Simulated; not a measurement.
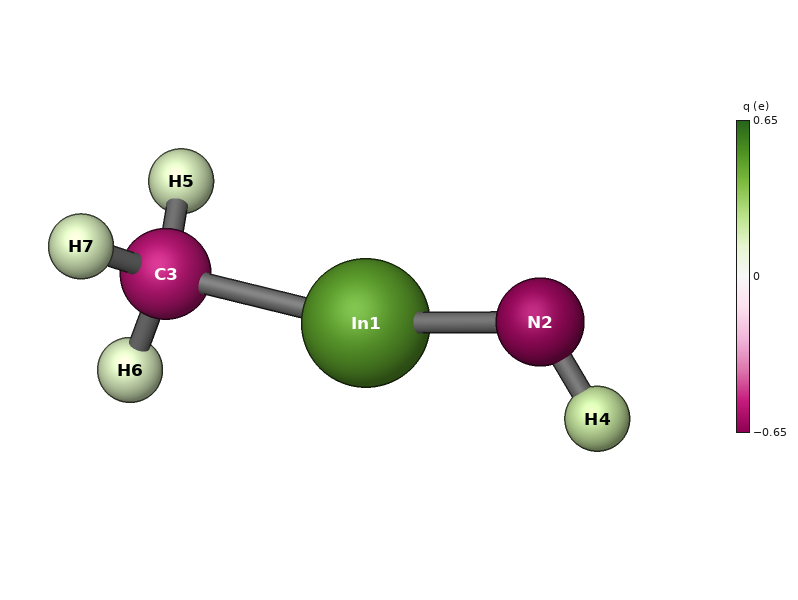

Atoms are coloured by their Mulliken charges. Computed geometry: PBE0-D4/def2-TZVP optimisation. Level of theory: RKS PBE0-D4/def2-TZVP, core potentials on In.

List the Mulliken charges.

```tsv
atom	value (e)
In1	0.48
N2	−0.61
C3	−0.55
H4	0.21
H5	0.16
H6	0.16
H7	0.16
```

Mulliken values depend strongly on the basis set and can even reverse the polarity of a bond.

Run time: the PBE0-D4/def2-TZVP relaxation behind this (7 atoms in its input) took 13 s of wall time on 4 threads of Arm Neoverse V1. The host was shared, and the program was a development build.
